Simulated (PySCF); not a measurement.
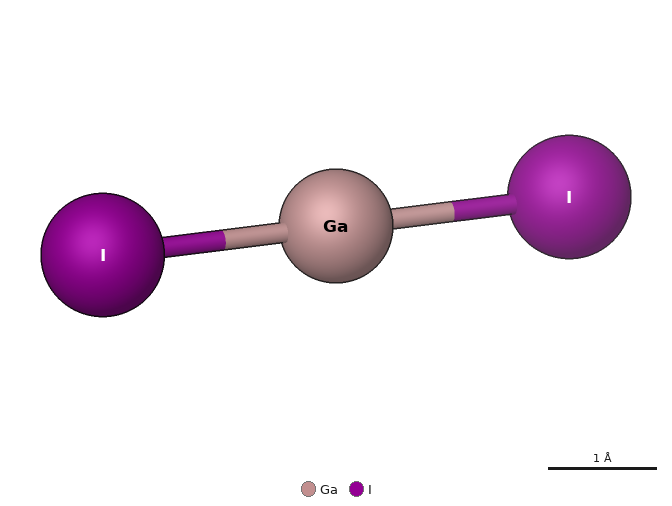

Ball-and-stick drawing of a structure.

The species has charge +1 and is a spin singlet. The computed structure is the end point of a PBE0/def2-TZVP with core potentials optimisation.

**What is the molecular formula?**

GaI₂⁺, 3 atoms: 1 gallium and 2 iodine.

**Give the symmetry (Schoenflies symbol).**

D∞h.

**How many bonds of each kind are drawn?**

2 Ga–I. Sticks follow a distance rule.

More results for the same structure follow; atom numbers are the same in all pictures, views and colours differ.

### Geometry

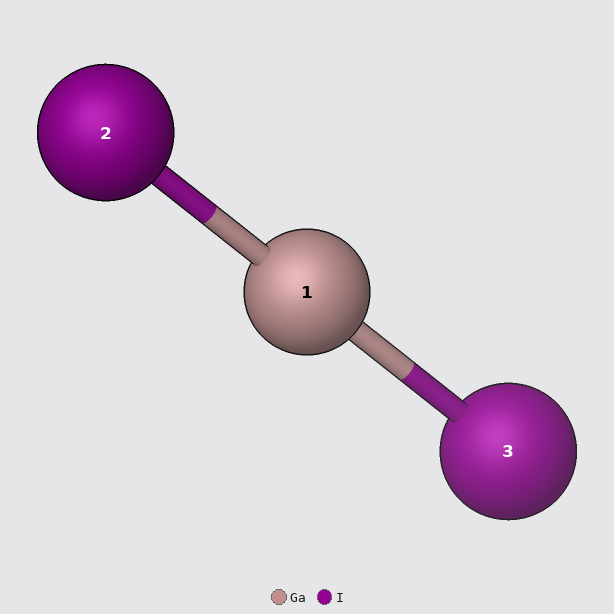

What are the angles I2–Ga1–I3?

| angle | degrees |
| --- | --- |
| I2–Ga1–I3 | 180.0 |

### Charges

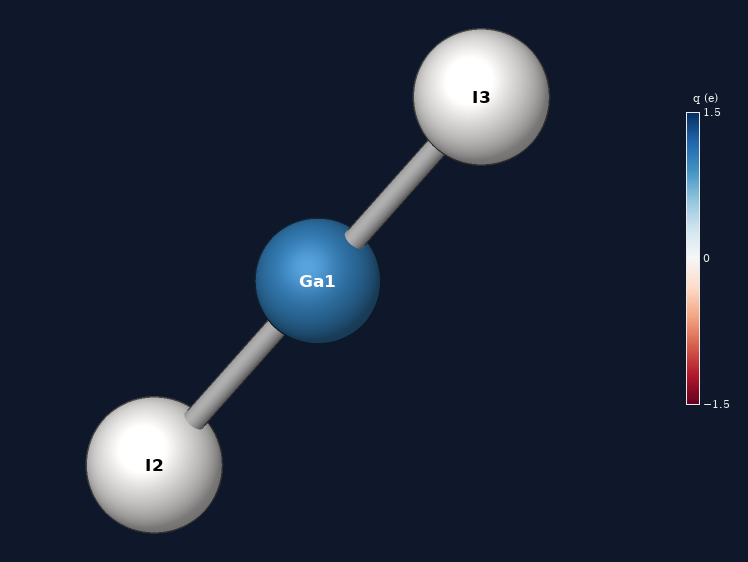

Atoms are coloured by their atomic polar tensor charges. Level of theory: RKS-based PBE0, Ga def2-TZVP, I def2-TZVP with ECP28; scalar-relativistic core potentials; density fitting (PySCF 2.14.0).

List the atomic polar tensor charges.

```json
{"atom": "Ga1", "value (e)": "1.04"}
{"atom": "I2", "value (e)": "−0.02"}
{"atom": "I3", "value (e)": "−0.02"}
```

### Electronic properties

Level of theory: RKS-based PBE0, Ga def2-TZVP, I def2-TZVP with ECP28; scalar-relativistic core potentials; density fitting (PySCF 2.14.0).

**Estimate the LUMO energy (Kohn–Sham orbital).**

−8.14 eV.

**What is the ideal-gas entropy at 298 K (rigid rotor, harmonic)?**

312.8 J/(mol K).

**Estimate the harmonic zero-point energy.**

4.3 kJ/mol.

**Estimate the HOMO energy (Kohn–Sham orbital).**

−13.25 eV.

### Vibrations

Harmonic vibrations computed with RKS-based PBE0, Ga def2-TZVP, I def2-TZVP with ECP28; scalar-relativistic core potentials; density fitting (PySCF 2.14.0) at a stationary point of the same level.

**How many vibrational modes are there, and where do they lie?**

4 modes: 73, 73, 178, 392 cm⁻¹.

Cost: the PySCF run behind this (3 atoms in its input) needed 18 s on 4 threads (processor not recorded).
